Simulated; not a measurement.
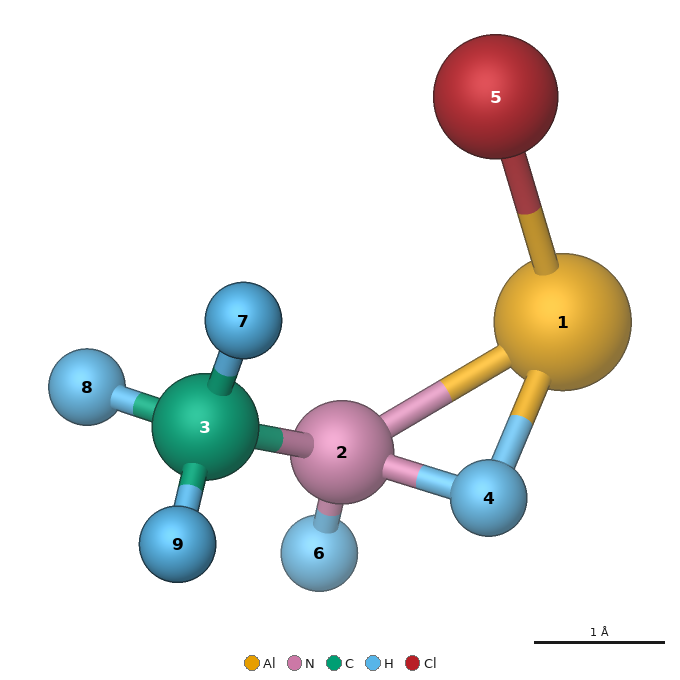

Simulated data, not a measurement (program: the program).

Orthographic view. Distant atoms are faded towards the background colour. Geometry: start.

Write a Z-matrix (Å, degrees) in the order of the atom numbers, with these reference atoms: 2 to 1; 3 to 2, 1; 4 to 2, 3, 1; 5 to 1, 4, 2; 6 to 2, 4, 1; 7 to 3, 2, 6; 8 to 3, 7, 2; 9 to 3, 7, 8.

```
Al 
N    1   2.016
C    2   1.457   1   132.2
H    2   1.255   3   118.2   1    67.9
Cl   1   2.182   4   107.9   2    75.5
H    2   1.024   4    98.3   1   113.5
H    3   1.098   2   108.6   6   177.5
H    3   1.100   7   107.8   2  -117.2
H    3   1.101   7   110.2   8  -118.6
```

Time and hardware: the PBE0-D4/def2-SVP run behind this (9 atoms in its input) took 2.3 min of wall time on 4 threads of Intel Xeon at 2.5 GHz. The host was shared, and the program was a development build.
